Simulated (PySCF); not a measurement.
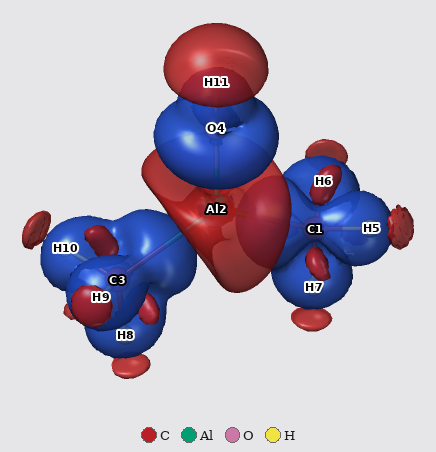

*C2H7AlO, SMILES `C[Al](C)O`. Deformation density (molecule less spherical, spin-averaged free atoms at the same positions), surfaces at ±0.04 e/Å³; blue: gain, red: loss.*

Method: PBE/def2-TZVP; geometry: GFN2-xTB; program: PySCF. No frequency check shows the geometry to be a minimum.

Describe the bonding that the map shows.

O4–H11: +0.76 e/Å³ at the bond critical point (bond length 0.95 Å, Mayer order 0.9). C1–H7 and C3–H8: +0.62 e/Å³ at the bond critical point (bond length 1.09 Å, Mayer order 0.9). C3–H9 and C1–H5: +0.61 e/Å³ at the bond critical point (bond length 1.09 Å, Mayer order 0.9). C3–H10 and C1–H6: +0.61 e/Å³ at the bond critical point (bond length 1.09 Å, Mayer order 0.9). C1–Al2 and Al2–C3: +0.14 e/Å³ at the bond critical point (bond length 2.00 Å, Mayer order 0.9). Al2–O4: +0.05 e/Å³ at the bond critical point (bond length 1.65 Å, Mayer order 1.2); up to 0.6 Å beside the axis the gain reaches +0.26 e/Å³. In all, 2.3 electrons gather in the regions of gain relative to the promolecule. A small or negative value marks a very polar bond, one between electron-rich atoms, whose free-atom densities already overlap strongly, a long bond to a heavier atom, or a closed-shell contact such as a hydrogen bond.

Cost: the PySCF run behind this (11 atoms in its input) took 38 s of wall time on one thread of Arm Neoverse N1. The host was shared with other jobs.
